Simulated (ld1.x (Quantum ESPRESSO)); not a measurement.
**Pseudopotential generation for Se: ultrasoft, PBE**

Task: generate the file, and judge it by its errors in other configurations, its logarithmic derivatives, its ghosts and its cutoff.

Method: ld1.x (Quantum ESPRESSO) 7.5, PBE, scalar-relativistic.

## Step 1: Starting point

The settings as typed:

| Quantity | Value |
| --- | --- |
| element | selenium (Se, Z = 34) |
| type | ultrasoft |
| frozen core | [Ar] 3d10 |
| valence charge | 6 |
| reference configuration | 4s2 4p4 |
| partial waves | 4s (bound): rcut 1.20, rcutus 1.40 bohr; 4s channel at -0.9 Ry: rcut 1.20, rcutus 1.40 bohr; 4p (bound): rcut 1.25, rcutus 1.70 bohr; 4p channel at 4.3 Ry: rcut 1.25, rcutus 1.70 bohr; 4d channel at 0.05 Ry: rcut 1.55, rcutus 1.65 bohr; 4d channel at 2.7 Ry: rcut 1.55, rcutus 1.65 bohr |
| local potential | all-electron potential smoothed inside 1.10 bohr (lloc = -1) |
| core correction | not asked for |
| augmentation charge | PSQ, inside the norm-conserving radii |

## Step 2: Generating the potential

Se.in reads:

```
 &input
   title='Se', zed=34., rel=1, dft='PBE', iswitch=3,
   config='[Ar] 3d10 4s2 4p4 4d-2',
   nld=3, rlderiv=1.85, eminld=-3.0, emaxld=5.0, deld=0.02
 /
 &inputp
   pseudotype=3, tm=.true., lloc=-1, rcloc=1.10,
   nlcc=.false.,
   which_augfun='PSQ', rmatch_augfun_nc=.true.,
   file_pseudopw='Se.UPF', file_wfcaegen='ae.wfc', file_wfcncgen='nc.wfc', file_beta='beta', file_chi='chi', file_wfcusgen='us.wfc'
 /
6
4S  1  0   2.00   0.00  1.20  1.40  0.0
4S  1  0   0.00  -0.90  1.20  1.40  0.0
4P  2  1   4.00   0.00  1.25  1.70  0.0
4P  2  1   0.00   4.30  1.25  1.70  0.0
4D  3  2  -2.00   0.05  1.55  1.65  0.0
4D  3  2  -2.00   2.70  1.55  1.65  0.0
 &test
   configts(1)='4s2 4p4'
 /
```

On the command line:

```sh
$ ld1.x < Se.in > Se.out
```

What the program wrote to Se.out (without the banner and most projector matrices):

```text
     Program LD1 v.7.5
     --------------------------- All-electron run ----------------------------

     Se
     scalar relativistic calculation

     atomic number is 34.00
     dft =PBE   lsd =0 sic =0 latt =0  beta=0.20 tr2=1.0E-14
     Exchange-correlation= PBE
                           (   1   4   3   4   0   0   0)
     mesh =1211 r(mesh) =  99.34906 a.u. xmin = -7.00 dx = 0.01250
     1 Ry =  13.60569312 eV, c = 137.03599908

     n l     nl                  e(Ry)          e(Ha)          e(eV)
     1 0     1S 1( 2.00)      -919.1109      -459.5554    -12505.1404
     2 0     2S 1( 2.00)      -118.1270       -59.0635     -1607.1992
     2 1     2P 1( 6.00)      -103.8987       -51.9494     -1413.6139
     3 0     3S 1( 2.00)       -15.6929        -7.8465      -213.5132
     3 1     3P 1( 6.00)       -11.2438        -5.6219      -152.9802
     3 2     3D 1(10.00)        -3.9046        -1.9523       -53.1252
     4 0     4S 1( 2.00)        -1.2706        -0.6353       -17.2871
     4 1     4P 1( 4.00)        -0.4786        -0.2393        -6.5114

     final scf error:  7.2E-15 reached in  37 iterations

     Etot =   -4859.930912 Ry,   -2429.965456 Ha,  -66122.728588 eV

     Ekin =    4959.210068 Ry,    2479.605034 Ha,   67473.490323 eV
     Encl =  -11716.142983 Ry,   -5858.071491 Ha, -159406.246009 eV
     Eh   =    2072.608841 Ry,    1036.304420 Ha,   28199.279851 eV
     Exc  =    -175.606838 Ry,     -87.803419 Ha,   -2389.252753 eV

     normalization and overlap integrals

     s(1S/1S) =  1.000000  <r> =   0.0441  <r2> =    0.0026  r(max) =   0.0287
     s(2S/2S) =  1.000000  <r> =   0.1959  <r2> =    0.0453  r(max) =   0.1651
     s(2P/2P) =  1.000000  <r> =   0.1711  <r2> =    0.0359  r(max) =   0.1318
     s(3S/3S) =  1.000000  <r> =   0.5740  <r2> =    0.3794  r(max) =   0.5021
     s(3P/3P) =  1.000000  <r> =   0.5896  <r2> =    0.4078  r(max) =   0.5021
     s(3D/3D) =  1.000000  <r> =   0.6306  <r2> =    0.4978  r(max) =   0.4544
     s(4S/4S) =  1.000000  <r> =   1.7954  <r2> =    3.7077  r(max) =   1.5085
     s(4P/4P) =  1.000000  <r> =   2.3024  <r2> =    6.2781  r(max) =   1.8196

     ------------------------ End of All-electron run ------------------------

     --------------------- Generating US pseudopotential ---------------------

      Generating local potential from pseudized AE potential:
      Matching radius rcloc =   1.1000

      Local pseudo, rcloc= 1.104 Estimated cut-off energy=    20.24 Ry
      Wfc-us  4S rcutus= 1.417  Estimated cut-off energy=    21.56 Ry
      Wfc-us  4S rcutus= 1.417  Estimated cut-off energy=    22.03 Ry
      Wfc-us  4P rcutus= 1.688  Estimated cut-off energy=    25.91 Ry
      Wfc-us  4P rcutus= 1.688  Estimated cut-off energy=    38.51 Ry
      Wfc-us  4D rcutus= 1.646  Estimated cut-off energy=    37.74 Ry
      Wfc-us  4D rcutus= 1.646  Estimated cut-off energy=    41.02 Ry

     Q pseudized with Bessel functions
     Expected ecutrho=     209.8486 due to l1=  1   l2=  2

     ------------------- End of pseudopotential generation -------------------

     [... the all-electron block is printed once more ...]


     Computing logarithmic derivative in   1.85412
     Computing logarithmic derivative in   1.85412
     Computing the partial wave expansion
     R is outside the sphere for l=    0 j= 0.00
     R is outside the sphere for l=    0 j= 0.00
     R is outside the sphere for l=    1 j= 0.00
     R is outside the sphere for l=    1 j= 0.00
     R is outside the sphere for l=    2 j= 0.00
     R is outside the sphere for l=    2 j= 0.00

     ---------------------- Testing the pseudopotential ----------------------

     Se
     scalar relativistic calculation

     atomic number is 34.00   valence charge is  6.00
     dft =PBE   lsd =0 sic =0 latt =0  beta=0.20 tr2=1.0E-14
     mesh =1211 r(mesh) =  99.34906 xmin = -7.00 dx = 0.01250

     n l     nl             e AE (Ry)        e PS (Ry)    De AE-PS (Ry)
     1 0     4S   1( 2.00)       -1.27058       -1.27059        0.00001
     2 1     4P   1( 4.00)       -0.47858       -0.47858        0.00000

     eps = 1.2E-15  iter =  4

     Etot =   -4859.930912 Ry,   -2429.965456 Ha,  -66122.728588 eV
     Etotps =   -18.662775 Ry,      -9.331388 Ha,    -253.919990 eV

     Ekin =       6.349188 Ry,       3.174594 Ha,      86.385102 eV
     Encl =     -43.408713 Ry,     -21.704356 Ha,    -590.605624 eV
     Ehrt =      15.352969 Ry,       7.676485 Ha,     208.887786 eV
     Ecxc =      -3.946020 Ry,      -1.973010 Ha,     -53.688341 eV
     Epseu=       6.989801 Ry,       3.494900 Ha,      95.101087 eV

     ---------------------- End of pseudopotential test ----------------------
```

Run time: 2.2 s. Hardware: 1 thread, shared host. (Generation and the later configuration tests together.)

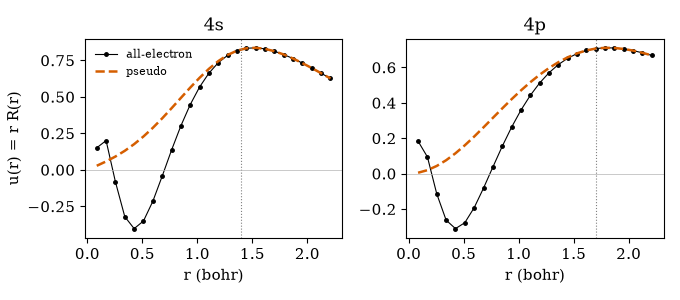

All-electron and pseudo partial waves (4s, 4p), with the matching radii dotted. The curves join 26 sampled radii, too few to resolve the innermost nodes.

## Step 3: Testing the new file in other configurations

Se.test.in reads:

```
 &input
   title='Se', zed=34., rel=1, dft='PBE', iswitch=2,
   config='[Ar] 3d10 4s2 4p4 4d-2'
 /
 &test
   file_pseudo='Se.UPF', nconf=8,
   configts(1)='4s2 4p4',
   configts(2)='4s2 4p3',
   configts(3)='4s2 4p2',
   configts(4)='4s2 4p1',
   configts(5)='4s2 4p3.5',
   configts(6)='4s2 4p0',
   configts(7)='4s0 4p6',
   configts(8)='4s1 4p4'
 /
```

On the command line:

```sh
$ ld1.x < Se.test.in > Se.test.out
```

Se.test.out, the pseudopotential blocks:

```text
     ---------------------- Testing the pseudopotential ----------------------

     Se
     scalar relativistic calculation

     atomic number is 34.00   valence charge is  6.00
     dft =PBE   lsd =0 sic =0 latt =0  beta=0.20 tr2=1.0E-14
     mesh =1211 r(mesh) =  99.34906 xmin = -7.00 dx = 0.01250

     n l     nl             e AE (Ry)        e PS (Ry)    De AE-PS (Ry)
     1 0     4S   1( 2.00)       -1.27058       -1.27059        0.00001
     2 1     4P   1( 4.00)       -0.47858       -0.47858        0.00000

     eps = 1.2E-15  iter =  4

     Etot =   -4859.930912 Ry,   -2429.965456 Ha,  -66122.728588 eV
     Etotps =   -18.662775 Ry,      -9.331388 Ha,    -253.919990 eV

     Ekin =       6.349188 Ry,       3.174594 Ha,      86.385102 eV
     Encl =     -43.408713 Ry,     -21.704356 Ha,    -590.605624 eV
     Ehrt =      15.352969 Ry,       7.676485 Ha,     208.887786 eV
     Ecxc =      -3.946020 Ry,      -1.973010 Ha,     -53.688341 eV
     Epseu=       6.989801 Ry,       3.494900 Ha,      95.101087 eV

     ---------------------- End of pseudopotential test ----------------------

     ---------------------- Testing the pseudopotential ----------------------

     Se
     scalar relativistic calculation

     atomic number is 34.00   valence charge is  6.00
     dft =PBE   lsd =0 sic =0 latt =0  beta=0.20 tr2=1.0E-14
     mesh =1211 r(mesh) =  99.34906 xmin = -7.00 dx = 0.01250

     n l     nl             e AE (Ry)        e PS (Ry)    De AE-PS (Ry)
     1 0     4S   1( 2.00)       -1.97407       -1.97507        0.00100
     2 1     4P   1( 3.00)       -1.13236       -1.13311        0.00075

     eps = 4.5E-15  iter = 15

     Etot =   -4859.133820 Ry,   -2429.566910 Ha,  -66111.883602 eV
     Etotps =   -17.865470 Ry,      -8.932735 Ha,    -243.072107 eV
     dEtot_ae =       0.797092 Ry
     dEtot_ps =       0.797305 Ry,   Delta E=      -0.000213 Ry

     Ekin =       5.818964 Ry,       2.909482 Ha,      79.171042 eV
     Encl =     -38.638966 Ry,     -19.319483 Ha,    -525.709908 eV
     Ehrt =      11.488482 Ry,       5.744241 Ha,     156.308756 eV
     Ecxc =      -3.369348 Ry,      -1.684674 Ha,     -45.842318 eV
     Epseu=       6.835398 Ry,       3.417699 Ha,      93.000321 eV

     ---------------------- End of pseudopotential test ----------------------

     ---------------------- Testing the pseudopotential ----------------------

     Se
     scalar relativistic calculation

     atomic number is 34.00   valence charge is  6.00
     dft =PBE   lsd =0 sic =0 latt =0  beta=0.20 tr2=1.0E-14
     mesh =1211 r(mesh) =  99.34906 xmin = -7.00 dx = 0.01250

     n l     nl             e AE (Ry)        e PS (Ry)    De AE-PS (Ry)
     1 0     4S   1( 2.00)       -2.76610       -2.76945        0.00336
     2 1     4P   1( 2.00)       -1.87154       -1.87415        0.00261

     eps = 2.1E-15  iter = 14

     Etot =   -4857.638255 Ry,   -2428.819128 Ha,  -66091.535400 eV
     Etotps =   -16.368485 Ry,      -8.184242 Ha,    -222.704581 eV
     dEtot_ae =       2.292657 Ry
     dEtot_ps =       2.294290 Ry,   Delta E=      -0.001633 Ry

     Ekin =       4.942248 Ry,       2.471124 Ha,      67.242713 eV
     Encl =     -32.926676 Ry,     -16.463338 Ha,    -447.990250 eV
     Ehrt =       7.857951 Ry,       3.928975 Ha,     106.912868 eV
     Ecxc =      -2.710924 Ry,      -1.355462 Ha,     -36.884002 eV
     Epseu=       6.468916 Ry,       3.234458 Ha,      88.014090 eV

     ---------------------- End of pseudopotential test ----------------------

     ---------------------- Testing the pseudopotential ----------------------

     Se
     scalar relativistic calculation

     atomic number is 34.00   valence charge is  6.00
     dft =PBE   lsd =0 sic =0 latt =0  beta=0.20 tr2=1.0E-14
     mesh =1211 r(mesh) =  99.34906 xmin = -7.00 dx = 0.01250

     n l     nl             e AE (Ry)        e PS (Ry)    De AE-PS (Ry)
     1 0     4S   1( 2.00)       -3.62504       -3.63127        0.00623  !
     2 1     4P   1( 1.00)       -2.67637       -2.68145        0.00507  !

     eps = 3.5E-15  iter = 14

     Etot =   -4855.369484 Ry,   -2427.684742 Ha,  -66060.667194 eV
     Etotps =   -14.094943 Ry,      -7.047471 Ha,    -191.771466 eV
     dEtot_ae =       4.561428 Ry
     dEtot_ps =       4.567832 Ry,   Delta E=      -0.006404 Ry

     Ekin =       3.710813 Ry,       1.855406 Ha,      50.488181 eV
     Encl =     -26.363878 Ry,     -13.181939 Ha,    -358.698829 eV
     Ehrt =       4.721605 Ry,       2.360803 Ha,      64.240712 eV
     Ecxc =      -2.009501 Ry,      -1.004751 Ha,     -27.340657 eV
     Epseu=       5.846018 Ry,       2.923009 Ha,      79.539126 eV

     ---------------------- End of pseudopotential test ----------------------

     ---------------------- Testing the pseudopotential ----------------------

     Se
     scalar relativistic calculation

     atomic number is 34.00   valence charge is  6.00
     dft =PBE   lsd =0 sic =0 latt =0  beta=0.20 tr2=1.0E-14
     mesh =1211 r(mesh) =  99.34906 xmin = -7.00 dx = 0.01250

     n l     nl             e AE (Ry)        e PS (Ry)    De AE-PS (Ry)
     1 0     4S   1( 2.00)       -1.60936       -1.60972        0.00036
     2 1     4P   1( 3.50)       -0.79310       -0.79335        0.00025

     eps = 5.8E-15  iter =  9

     Etot =   -4859.614169 Ry,   -2429.807084 Ha,  -66118.419074 eV
     Etotps =   -18.345994 Ry,      -9.172997 Ha,    -249.609962 eV
     dEtot_ae =       0.316743 Ry
     dEtot_ps =       0.316781 Ry,   Delta E=      -0.000038 Ry

     Ekin =       6.127111 Ry,       3.063556 Ha,      83.363594 eV
     Encl =     -41.151036 Ry,     -20.575518 Ha,    -559.888374 eV
     Ehrt =      13.412657 Ry,       6.706329 Ha,     182.488496 eV
     Ecxc =      -3.670836 Ry,      -1.835418 Ha,     -49.944266 eV
     Epseu=       6.936110 Ry,       3.468055 Ha,      94.370589 eV

     ---------------------- End of pseudopotential test ----------------------

     ---------------------- Testing the pseudopotential ----------------------

     Se
     scalar relativistic calculation

     atomic number is 34.00   valence charge is  6.00
     dft =PBE   lsd =0 sic =0 latt =0  beta=0.20 tr2=1.0E-14
     mesh =1211 r(mesh) =  99.34906 xmin = -7.00 dx = 0.01250

     n l     nl             e AE (Ry)        e PS (Ry)    De AE-PS (Ry)
     1 0     4S   1( 2.00)       -4.53649       -4.54202        0.00553  !
     2 1     4P   1( 0.00)       -3.53323       -3.53679        0.00356

     eps = 8.5E-16  iter = 14

     Etot =   -4852.269044 Ry,   -2426.134522 Ha,  -66018.483566 eV
     Etotps =   -10.988798 Ry,      -5.494399 Ha,    -149.510213 eV
     dEtot_ae =       7.661868 Ry
     dEtot_ps =       7.673977 Ry,   Delta E=      -0.012109 Ry

     Ekin =       2.112457 Ry,       1.056229 Ha,      28.741442 eV
     Encl =     -19.010451 Ry,      -9.505226 Ha,    -258.650367 eV
     Ehrt =       2.270236 Ry,       1.135118 Ha,      30.888141 eV
     Ecxc =      -1.301524 Ry,      -0.650762 Ha,     -17.708143 eV
     Epseu=       4.940484 Ry,       2.470242 Ha,      67.218713 eV

     ---------------------- End of pseudopotential test ----------------------

     ---------------------- Testing the pseudopotential ----------------------

     Se
     scalar relativistic calculation

     atomic number is 34.00   valence charge is  6.00
     dft =PBE   lsd =0 sic =0 latt =0  beta=0.20 tr2=1.0E-14
     mesh =1211 r(mesh) =  99.34906 xmin = -7.00 dx = 0.01250

     n l     nl             e AE (Ry)        e PS (Ry)    De AE-PS (Ry)
     1 0     4S   1( 0.00)       -1.38798       -1.38572       -0.00226
     2 1     4P   1( 6.00)       -0.56637       -0.56649        0.00012

     eps = 5.6E-15  iter = 18

     Etot =   -4858.316587 Ry,   -2429.158293 Ha,  -66100.764575 eV
     Etotps =   -17.050876 Ry,      -8.525438 Ha,    -231.988983 eV
     dEtot_ae =       1.614325 Ry
     dEtot_ps =       1.611899 Ry,   Delta E=       0.002426 Ry

     Ekin =       7.741345 Ry,       3.870673 Ha,     105.326366 eV
     Encl =     -41.200779 Ry,     -20.600389 Ha,    -560.565154 eV
     Ehrt =      14.754265 Ry,       7.377133 Ha,     200.742004 eV
     Ecxc =      -3.792075 Ry,      -1.896037 Ha,     -51.593805 eV
     Epseu=       5.446368 Ry,       2.723184 Ha,      74.101605 eV

     ---------------------- End of pseudopotential test ----------------------

     ---------------------- Testing the pseudopotential ----------------------

     Se
     scalar relativistic calculation

     atomic number is 34.00   valence charge is  6.00
     dft =PBE   lsd =0 sic =0 latt =0  beta=0.20 tr2=1.0E-14
     mesh =1211 r(mesh) =  99.34906 xmin = -7.00 dx = 0.01250

     n l     nl             e AE (Ry)        e PS (Ry)    De AE-PS (Ry)
     1 0     4S   1( 1.00)       -2.03685       -2.03691        0.00007
     2 1     4P   1( 4.00)       -1.18268       -1.18362        0.00094

     eps = 8.6E-15  iter = 19

     Etot =   -4858.285861 Ry,   -2429.142930 Ha,  -66100.346523 eV
     Etotps =   -17.018113 Ry,      -8.509057 Ha,    -231.543225 eV
     dEtot_ae =       1.645051 Ry
     dEtot_ps =       1.644662 Ry,   Delta E=       0.000390 Ry

     Ekin =       6.533652 Ry,       3.266826 Ha,      88.894865 eV
     Encl =     -37.495508 Ry,     -18.747754 Ha,    -510.152376 eV
     Ehrt =      11.194295 Ry,       5.597147 Ha,     152.306139 eV
     Ecxc =      -3.280422 Ry,      -1.640211 Ha,     -44.632420 eV
     Epseu=       6.029870 Ry,       3.014935 Ha,      82.040566 eV

     ---------------------- End of pseudopotential test ----------------------
```

The tests as a table, with energies relative to 4s2 4p4.

| valence configuration | charge | ΔE all-electron (eV) | error AE − PS (meV) |
| --- | --- | --- | --- |
| 4s2 4p3 | +1 | 10.845 | -2.9 |
| 4s2 4p2 | +2 | 31.193 | -22 |
| 4s2 4p1 | +3 | 62.061 | -87 |
| 4s2 4p3.5 | +0.5 | 4.310 | -0.5 |
| 4s2 4p0 | +4 | 104.245 | -165 |
| 4s0 4p6 | 0 | 21.964 | +33 |
| 4s1 4p4 | +1 | 22.382 | +5.3 |

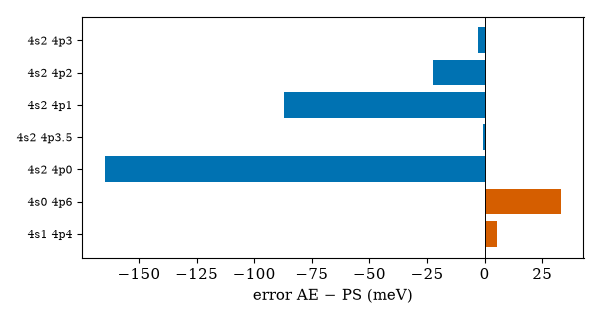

Error of the potential in each test configuration.

## Step 4: Logarithmic derivatives

Taken from the files of the generation run. The phase is arctan(r·u′/u) with u = r·R, unwrapped, with energies in Ry. A pole is an energy at which the radial function vanishes at the test radius. The pseudo phase is shifted by a multiple of π to meet the all-electron one at the reference energy. Levels narrower than the energy grid can be missing from the poles. The last column is the largest difference on the grid between −1 and +1 Ry.

| channel | radius (bohr) | reference (Ry) | poles AE | poles PS | window around the reference with phases within 0.05 rad (Ry) | largest difference near zero (rad) |
| --- | --- | --- | --- | --- | --- | --- |
| s | 1.85 | -1.27 | 1.79 | 1.79 | the whole range | 0.000 |
| p | 1.85 | -0.48 | 3.55 | 3.55 | the whole range | 0.000 |
| d | 1.85 | 0.05 | none | -2.06 | above -1.9 | 0.002 |

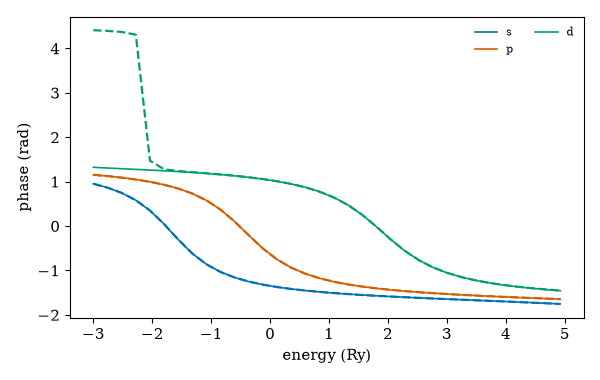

Phases by channel: all-electron solid, pseudo dashed.

## Step 5: Cutoff and ghost test in a Bessel basis

This step uses the generator's waves and projectors in a separate script. Basis: spherical Bessel functions vanishing at 20 bohr, q² up to the cutoff; potential fixed at the reference.

All-electron valence levels (Ry): 4s -1.2706, 4p -0.4786. The lowest levels of each channel (Ry) by cutoff; the last column sums, over occupied levels, occupation times the distance from the level at 400 Ry. A positive value at high cutoff is not a bound level.

```tsv
cutoff (Ry)	s #1	s #2	p #1	d #1	f #1	Σ f·Δε (mRy)
8	-1.2434	-0.0337	-0.4731	0.0663	0.1158	76.5
12	-1.2597	-0.0343	-0.4782	0.0663	0.1158	23.5
18	-1.2686	-0.0346	-0.4784	0.0663	0.1158	4.9
25	-1.2713	-0.6784	-0.4785	0.0663	0.1158	1.9
35	-3.0621	-1.2702	-0.4786	-1.1068	0.1158	1.0
45	-3.9737	-1.2705	-0.4786	-1.7782	0.1158	0.3
400	-4.5406	-1.2706	-0.4786	-2.0654	0.1158	0.0
```

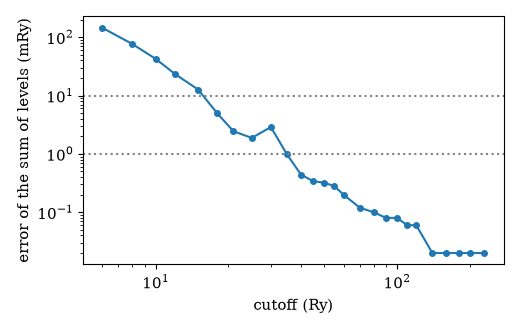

Occupation-weighted error of the valence levels against the cutoff; the dotted lines mark 10 and 1 mRy.

The sum stays within 10 mRy from 18 Ry and within 1 mRy from 35 Ry. The sum leaves out empty levels, which can need more. Ghost test: ghost states, bound below the all-electron valence or empty levels of the same l: s at -61.8 eV, d at -28.1 eV.

## Step 6: What came out

```
                                                quantity                           value
               cutoffs for 10 and 1 mRy, occupied levels                 18 Ry and 35 Ry
                                            bound ghosts  s at -61.78 eV, d at -28.10 eV
                            largest test error (AE − PS)           -165 meV, for 4s2 4p0
largest phase difference near zero energy, channels read                       0.002 rad
         lowest eigenvalue of the overlap (Bessel basis)                       0.461 (s)
               density cutoff estimated by the generator                          210 Ry
```

**Reading.** A bound ghost (s, d) makes it unfit for use: electrons can fall into a state that the atom doesn't have. By total energies transferability is fair for so large an energy: the largest error is 165 meV on 104.2 eV, for 4s2 4p0. That test lies far up in energy; among those under 40 eV, nearer to bonding, the largest error is 33 meV. It counts as soft on the atom at that tolerance, with 18 Ry needed at the looser tolerance. The slowest occupied level is 4s: taken alone it needs 35 Ry to come within 1 mRy, against 12 Ry for 4p. Near zero energy the phases of the channels with partial waves agree within 0.002 rad. The pseudo curves have a pole with no partner nearby in the atom's: d at -2.06 Ry.
